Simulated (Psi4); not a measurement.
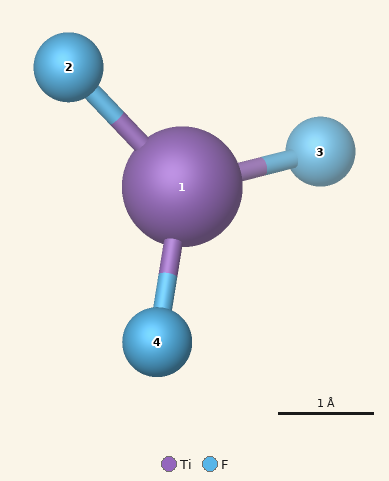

The structure (ball-and-stick view, seen at a tilt; atoms are numbered from 1 in the order of the input). Sticks mark near contacts.

**Excited-state calculation, with input and output: TiF₃**

System: TiF₃, multiplicity 2.
Method: TDDFT (B3LYP)/6-31G**, UKS (Psi4 1.11).

The geometry was optimised with B3LYP/6-31G**.

The input (job.py)
```python
import psi4

psi4.set_memory(1600000000)
psi4.set_num_threads(1)
psi4.core.set_output_file('run.log', False)

with open('f3ti.xyz') as f:
    atoms = ''.join(f.readlines()[2:])
geom = psi4.geometry('0 2\n' + atoms + '')

options = {'basis': '6-31G**', 'reference': 'uks', 'save_jk': True}
psi4.set_options(options)

from psi4.driver.procrouting.response.scf_response import tdscf_excitations
e_tot, wfn = psi4.energy('b3lyp', molecule=geom, return_wfn=True)
states = tdscf_excitations(wfn, states=4, tda=False)
for k, s in enumerate(states, 1):
    print(f"root {k}: {s['EXCITATION ENERGY'] * 27.211386:.4f} eV  f = {s['OSCILLATOR STRENGTH (LEN)']:.4f}  {s['SYMMETRY']}")
print(f'b3lyp energy: {e_tot:.10f} Eh')
for k, v in sorted(psi4.core.scalar_variables().items()):
    print(f'{k:45s} {v:18.10f}')
```

File f3ti.xyz
```
4
F3Ti
Ti     0.000327     0.001706    -0.000704
F      1.765929    -0.030106     0.012529
F     -0.864266     1.541486    -0.015403
F     -0.902428    -1.515625     0.004301
```

Command:
```bash
python job.py
```

What the program printed
```
=> Loading Basis Set <=

    Name: 6-31G**
    Role: ORBITAL
    Keyword: BASIS

         ---------------------------------------------------------
                                   SCF
                              UKS Reference
                        1 Threads,   1525 MiB Core
         ---------------------------------------------------------

  ==> Geometry <==

    Molecular point group: c1
    Full point group: C1

    Geometry (in Angstrom), charge = 0, multiplicity = 2:

       Center              X                  Y                   Z               Mass
    ------------   -----------------  -----------------  -----------------  -----------------
         TI           0.000316087438     0.001695032466    -0.000640683531    47.947941980000
         F            1.765918087438    -0.030116967534     0.012592316469    18.998403162730
         F           -0.864276912562     1.541475032466    -0.015339683531    18.998403162730
         F           -0.902438912562    -1.515635967534     0.004364316469    18.998403162730

  Running in c1 symmetry.

  Rotational constants: A =      0.19045  B =      0.18898  C =      0.09486 [cm^-1]
  Rotational constants: A =   5709.46224  B =   5665.43886  C =   2843.68381 [MHz]
  Nuclear repulsion =  220.051081483116860

  Charge       = 0
  Multiplicity = 2
  Electrons    = 49
  Nalpha       = 25
  Nbeta        = 24

  ==> Algorithm <==

  SCF Algorithm Type is DF.
  DIIS enabled.
  MOM disabled.
  Fractional occupation disabled.
  Guess Type is SAD.
  Energy threshold   = 1.00e-06
  Density threshold  = 1.00e-06
  Integral threshold = 1.00e-12

  ==> Primary Basis <==

  Basis Set: 6-31G**
    Blend: 6-31G**
    Number of shells: 30
    Number of basis functions: 84
    Number of Cartesian functions: 84
    Spherical Harmonics?: false
    Max angular momentum: 3

  ==> DFT Potential <==

   => LibXC <=

    Version 7.1.2

   => Composite Functional: B3LYP <=

    B3LYP Hyb-GGA Exchange-Correlation Functional

    Deriv               =              1
    GGA                 =           TRUE
    Meta                =          FALSE

    Exchange Hybrid     =           TRUE
    MP2 Hybrid          =          FALSE

   => Exchange Functionals <=

    0.0800   Slater exchange
    0.7200         Becke 88

   => Exact (HF) Exchange <=

    0.2000               HF

   => Correlation Functionals <=

    0.1900   Vosko, Wilk & Nusair (VWN5_RPA)
    0.8100   Lee, Yang & Parr

   => LibXC Density Thresholds  <==

    XC_HYB_GGA_XC_B3LYP:  1.00E-15

   => Molecular Quadrature <=

    Radial Scheme          =       TREUTLER
    Pruning Scheme         =           NONE
    Nuclear Scheme         =       TREUTLER

    Blocking Scheme        =         OCTREE
    BS radius alpha        =              1
    Pruning alpha          =              1
    Radial Points          =             75
    Spherical Points       =            302
    Total Points           =          88121
    Total Blocks           =            720
    Max Points             =            254
    Max Functions          =             82
    Weights Tolerance      =       1.00E-15

   => Loading Basis Set <=

    Name: (6-31G** AUX)
    Role: JKFIT
    Keyword: DF_BASIS_SCF

  ==> Integral Setup <==

  DFHelper Memory: AOs need 0.040 GiB; user supplied 0.947 GiB.
  SCF_SUBTYPE=INCORE selected. In-core MEM_DF algorithm will be used.
  Using in-core AOs.

  ==> MemDFJK: Density-Fitted J/K Matrices <==

    J tasked:                   Yes
    K tasked:                   Yes
    wK tasked:                   No
    Memory [MiB]:               969
    Algorithm:                 Core
    Schwarz Cutoff:           1E-12
    Mask sparsity (%):       1.2472
    Fitting Condition:        1E-10

   => Auxiliary Basis Set <=

  Basis Set: (6-31G** AUX)
    Blend: CC-PVDZ-JKFIT + DEF2-UNIVERSAL-JKFIT
    Number of shells: 130
    Number of basis functions: 620
    Number of Cartesian functions: 620
    Spherical Harmonics?: false
    Max angular momentum: 6

  Cached 100.0% of DFT collocation blocks in 0.171 [GiB].

  Minimum eigenvalue in the overlap matrix is 5.9334128054E-03.
  Reciprocal condition number of the overlap matrix is 1.1228504893E-03.
    Using symmetric orthogonalization.

  ==> Pre-Iterations <==

  SCF Guess: Superposition of Atomic Densities via on-the-fly atomic UHF (no occupation information).

   -------------------------
    Irrep   Nso     Nmo
   -------------------------
     A         84      84
   -------------------------
    Total      84      84
   -------------------------

  ==> Iterations <==

                           Total Energy        Delta E     RMS |[F,P]|

   @DF-UKS iter SAD: -1147.90279629875590   -1.14790e+03   0.00000e+00
   @DF-UKS iter   1: -1148.89447042980805   -9.91674e-01   1.03980e-02 DIIS/ADIIS
   @DF-UKS iter   2: -1145.31421306146672    3.58026e+00   4.41941e-02 DIIS/ADIIS
   @DF-UKS iter   3: -1149.04903832737909   -3.73483e+00   6.90479e-03 DIIS/ADIIS
   @DF-UKS iter   4: -1149.14570404367487   -9.66657e-02   9.95642e-04 DIIS/ADIIS
   @DF-UKS iter   5: -1149.14813441451270   -2.43037e-03   1.28128e-04 DIIS/ADIIS
   @DF-UKS iter   6: -1149.14817695755755   -4.25430e-05   3.41073e-05 DIIS
   @DF-UKS iter   7: -1149.14817966501641   -2.70746e-06   1.16390e-05 DIIS
   @DF-UKS iter   8: -1149.14818016188860   -4.96872e-07   2.77570e-06 DIIS
   @DF-UKS iter   9: -1149.14818020500115   -4.31125e-08   4.14008e-07 DIIS
  Energy and wave function converged.

  ==> Post-Iterations <==

   Electrons on quadrature grid:
      Nalpha   =   24.9999745062 ; deviation = -2.549e-05
      Nbeta    =   23.9999743807 ; deviation = -2.562e-05
      Ntotal   =   48.9999488869 ; deviation = -5.111e-05

   @Spin Contamination Metric:   1.895293329E-03
   @S^2 Expected:                7.500000000E-01
   @S^2 Observed:                7.518952933E-01
   @S   Expected:                5.000000000E-01
   @S   Observed:                5.000000000E-01

    Orbital Energies [Eh]
    ---------------------

    Alpha Occupied:

       1A   -178.916353     2A    -24.684913     3A    -24.684824
       4A    -24.684820     5A    -19.963108     6A    -16.675500
       7A    -16.675493     8A    -16.675191     9A     -2.443455
      10A     -1.566771    11A     -1.566755    12A     -1.553540
      13A     -1.144831    14A     -1.126152    15A     -1.125947
      16A     -0.452367    17A     -0.452211    18A     -0.450963
      19A     -0.420349    20A     -0.420244    21A     -0.410325
      22A     -0.407002    23A     -0.406980    24A     -0.398335
      25A     -0.230020

    Alpha Virtual:

      26A     -0.077990    27A     -0.077760    28A     -0.027245
      29A     -0.026853    30A     -0.011232    31A      0.001130
      32A      0.034921    33A      0.035093    34A      0.128763
      35A      0.150771    36A      0.234011    37A      0.234638
      38A      0.566693    39A      0.823211    40A      0.831436
      41A      0.831683    42A      0.882204    43A      0.882525
      44A      1.160041    45A      1.191878    46A      1.235807
      47A      1.236526    48A      1.253753    49A      1.254528
      50A      1.263664    51A      1.264492    52A      1.277790
      53A      1.469145    54A      1.469349    55A      1.546580
      56A      1.552253    57A      1.660843    58A      1.661887
      59A      1.687766    60A      1.689310    61A      1.698182
      62A      1.795610    63A      1.804996    64A      1.815248
      65A      1.815475    66A      1.827571    67A      1.916802
      68A      1.918114    69A      1.960275    70A      2.040195
      71A      2.041050    72A      2.219935    73A      2.224131
      74A      2.395905    75A      2.448111    76A      2.450345
      77A      2.615180    78A      3.187930    79A      3.189086
      80A      3.376094    81A      3.925193    82A      3.928849
      83A      4.141829    84A      5.163283

    Beta Occupied:

       1A   -178.915873     2A    -24.685412     3A    -24.685324
       4A    -24.685320     5A    -19.954070     6A    -16.670622
       7A    -16.670615     8A    -16.662300     9A     -2.412328
      10A     -1.544051    11A     -1.543961    12A     -1.503251
      13A     -1.145629    14A     -1.125995    15A     -1.125790
      16A     -0.450686    17A     -0.450549    18A     -0.446121
      19A     -0.420865    20A     -0.420768    21A     -0.411164
      22A     -0.407477    23A     -0.407450    24A     -0.399483

    Beta Virtual:

      25A     -0.087274    26A     -0.065601    27A     -0.065364
      28A     -0.011688    29A     -0.011336    30A      0.008238
      31A      0.009695    32A      0.034894    33A      0.035039
      34A      0.147811    35A      0.163397    36A      0.238796
      37A      0.239394    38A      0.577644    39A      0.841568
      40A      0.841804    41A      0.868339    42A      0.888279
      43A      0.888584    44A      1.160085    45A      1.195198
      46A      1.237620    47A      1.238324    48A      1.254597
      49A      1.255377    50A      1.265441    51A      1.266269
      52A      1.281073    53A      1.473138    54A      1.473347
      55A      1.549255    56A      1.559950    57A      1.662246
      58A      1.663287    59A      1.689756    60A      1.691271
      61A      1.698548    62A      1.811623    63A      1.817280
      64A      1.817485    65A      1.827096    66A      1.853495
      67A      1.917741    68A      1.919075    69A      1.962311
      70A      2.071995    71A      2.073004    72A      2.225116
      73A      2.229143    74A      2.420454    75A      2.452934
      76A      2.455167    77A      2.623503    78A      3.195122
      79A      3.196256    80A      3.383595    81A      3.925126
      82A      3.928781    83A      4.143326    84A      5.183480

    Final Occupation by Irrep:
              A
    DOCC [    24 ]
    SOCC [     1 ]
    NA   [    25 ]
    NB   [    24 ]

  @DF-UKS Final Energy: -1149.14818020500115

   => Energetics <=

    Nuclear Repulsion Energy =            220.0510814831168602
    One-Electron Energy =               -2021.4793053867786057
    Two-Electron Energy =                 711.6254847966704347
    DFT Exchange-Correlation Energy =     -59.3454410980097080
    Empirical Dispersion Energy =           0.0000000000000000
    VV10 Nonlocal Energy =                  0.0000000000000000
    Total Energy =                      -1149.1481802050011538

  UHF NO Occupations:
  HONO-2 :   23  A 1.9998478
  HONO-1 :   24  A 1.9997525
  HONO-0 :   25  A 1.0000000
  LUNO+0 :   26  A 0.0002475
  LUNO+1 :   27  A 0.0001522
  LUNO+2 :   28  A 0.0001520
  LUNO+3 :   29  A 0.0001082

Computation Completed

Properties will be evaluated at   0.000000,   0.000000,   0.000000 [a0]

Properties computed using the SCF density matrix

 Multipole Moments:

 ------------------------------------------------------------------------------------
     Multipole            Electronic (a.u.)      Nuclear  (a.u.)        Total (a.u.)
 ------------------------------------------------------------------------------------

 L = 1.  Multiply by 2.5417464519 to convert [e a0] to [Debye]
 Dipole X            :          0.0014634           -0.0004265            0.0010368
 Dipole Y            :          0.0087606           -0.0022873            0.0064732
 Dipole Z            :         -0.0030794            0.0008646           -0.0022149
 Magnitude           :                                                    0.0069198

 ------------------------------------------------------------------------------------

	total time  =          6 seconds =       0.10 minutes

******************************************************************************************
**********                               WARNING                                **********
**********       The names of excited state variables changed between 1.5       **********
**********     and 1.6. For a quick solution, remove the symmetry specifier     **********
**********   from the variable name. For full details, see 'Notes on Psivars'   **********
**********                        in the documentation.                         **********
******************************************************************************************

         ---------------------------------------------------------
                         TDSCF excitation energies
         ---------------------------------------------------------

  ==> Options <==

     Residual threshold  : 1.0000e-04
     Initial guess       : denominators
     Reference           : UHF
     Solver type         : RPA (Hamiltonian)

  ==> Requested Excitations <==

      4 singlet states with A symmetry

  ==> Seeking the lowest 4 singlet states with A symmetry

                        Generalized Hamiltonian Solver

  ==> Options <==

    Max number of iterations        = 60
    Eigenvector tolerance           = 1.0000e-04
    Max number of expansion vectors = 800

  => Iterations <=
                              Max[D[value]]     Max[|R|]   # vectors
  HamiltonianSolver iter   1:   1.08290e-01  1.63104e-01     16
  HamiltonianSolver iter   2:   3.84389e-03  8.53673e-02     24
  HamiltonianSolver iter   3:   1.17852e-03  2.22194e-02     32
  HamiltonianSolver iter   4:   6.10942e-05  4.78608e-03     40
  HamiltonianSolver iter   5:   3.43175e-06  6.05690e-04     48
  HamiltonianSolver iter   6:   5.50012e-08  2.59756e-04     52
  HamiltonianSolver iter   7:   1.41359e-08  6.32354e-05     56      Converged

******************************************************************************************
**********                               WARNING                                **********
**********  Length-gauge rotatory strengths are **NOT** gauge-origin invariant  **********
******************************************************************************************

                                    Excitation Energy         Total Energy        Oscillator Strength             Rotatory Strength
     #   Sym: GS->ES (Trans)        au              eV              au          au (length)    au (velocity)    au (length)    au (velocity)
    ---- -------------------- --------------- --------------- --------------- --------------- --------------- --------------- ---------------
     1        A->A (1 A)       0.03507         0.95444        -1149.11311      0.0000          0.0000         -0.0000          0.0000
     2        A->A (1 A)       0.03536         0.96215        -1149.11282      0.0000          0.0000          0.0000         -0.0000
     3        A->A (1 A)       0.10287         2.79934        -1149.04531      0.0015          0.0007         -0.0000         -0.0000
     4        A->A (1 A)       0.10335         2.81241        -1149.04483      0.0016          0.0007          0.0000          0.0000

Contributing excitations and de-excitations
Only contributions with abs(coeff) > 1.00e-01 will be printed:

Excited State    1 (1 A):   0.03507 au   1299.03 nm f = 0.0000
Alpha orbitals:
  Sums of squares: Xssq =  1.017350e+00; Yssq =  1.760289e-02; Xssq - Yssq =  9.997475e-01
     25a (a) ->  26a (a)    1.006025 (101.209%)
     25a (a) <-  26a (a)    0.129778 ( 1.684%)
Beta orbitals:
  Sums of squares: Xssq =  7.970900e-04; Yssq =  5.446293e-04; Xssq - Yssq =  2.524606e-04

Excited State    2 (1 A):   0.03536 au   1288.62 nm f = 0.0000
Alpha orbitals:
  Sums of squares: Xssq =  1.017007e+00; Yssq =  1.726170e-02; Xssq - Yssq =  9.997449e-01
     25a (a) ->  27a (a)    1.005858 (101.175%)
     25a (a) <-  27a (a)    0.128471 ( 1.650%)
Beta orbitals:
  Sums of squares: Xssq =  8.000332e-04; Yssq =  5.449297e-04; Xssq - Yssq =  2.551035e-04

Excited State    3 (1 A):   0.10287 au   442.91 nm f = 0.0015
Alpha orbitals:
  Sums of squares: Xssq =  9.996223e-01; Yssq =  5.683935e-04; Xssq - Yssq =  9.990539e-01
     25a (a) ->  28a (a)    0.995961 (99.194%)
Beta orbitals:
  Sums of squares: Xssq =  1.557951e-03; Yssq =  6.118622e-04; Xssq - Yssq =  9.460888e-04

Excited State    4 (1 A):   0.10335 au   440.85 nm f = 0.0016
Alpha orbitals:
  Sums of squares: Xssq =  9.996151e-01; Yssq =  5.674577e-04; Xssq - Yssq =  9.990476e-01
     25a (a) ->  29a (a)    0.995712 (99.144%)
Beta orbitals:
  Sums of squares: Xssq =  1.563639e-03; Yssq =  6.112550e-04; Xssq - Yssq =  9.523835e-04

******************************************************************************************
**********                               WARNING                                **********
**********       The names of excited state variables changed between 1.5       **********
**********     and 1.6. For a quick solution, remove the symmetry specifier     **********
**********   from the variable name. For full details, see 'Notes on Psivars'   **********
**********                        in the documentation.                         **********
******************************************************************************************
```

Standard output
```
root 1: 0.9544 eV  f = 0.0000  A
root 2: 0.9621 eV  f = 0.0000  A
root 3: 2.7993 eV  f = 0.0015  A
root 4: 2.8124 eV  f = 0.0016  A
b3lyp energy: -1149.1481802050 Eh
CURRENT ENERGY                                  -1149.1481802050
CURRENT REFERENCE ENERGY                        -1149.1481802050
DD SOLVATION ENERGY                                 0.0000000000
DFT FUNCTIONAL TOTAL ENERGY                     -1149.1481802050
DFT TOTAL ENERGY                                -1149.1481802050
DFT VV10 ENERGY                                     0.0000000000
DFT XC ENERGY                                     -59.3454410980
GRID ELECTRONS ALPHA                               24.9999745062
GRID ELECTRONS BETA                                23.9999743807
GRID ELECTRONS TOTAL                               48.9999488869
NUCLEAR REPULSION ENERGY                          220.0510814831
ONE-ELECTRON ENERGY                             -2021.4793053868
PCM POLARIZATION ENERGY                             0.0000000000
PE ENERGY                                           0.0000000000
SCF ITERATION ENERGY                            -1149.1481802050
SCF ITERATIONS                                      9.0000000000
SCF TOTAL ENERGY                                -1149.1481802050
TWO-ELECTRON ENERGY                               711.6254847967
XC GRID RADIAL POINTS                              75.0000000000
XC GRID SPHERICAL POINTS                          302.0000000000
XC GRID TOTAL POINTS                            88121.0000000000
```

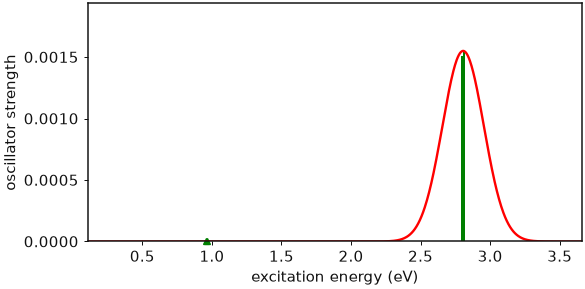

Computed excitations as sticks (degenerate states added up, dark ones marked on the axis), with a Gaussian envelope of 0.35 eV full width at half maximum, scaled to the tallest. Of the 4 states the lowest lies at 0.95 eV (f = 0.000); the strongest line is at 2.81 eV, or 441 nm (f = 0.002).

Summary

| quantity | value |
| --- | --- |
| outcome | converged |
| total energy | −1149.148180 hartree |
| basis functions | 84 |
| ⟨S²⟩ | 0.752 |
| dipole moment | 0.02 D |
| lowest excitation | 0.95 eV |
| hardware | 1 thread of Intel Xeon @ 2.50GHz (Skylake/Cascade Lake), 192 GiB of memory available, shared host |
| wall time | 35 s |
| peak memory | 0.43 GiB |
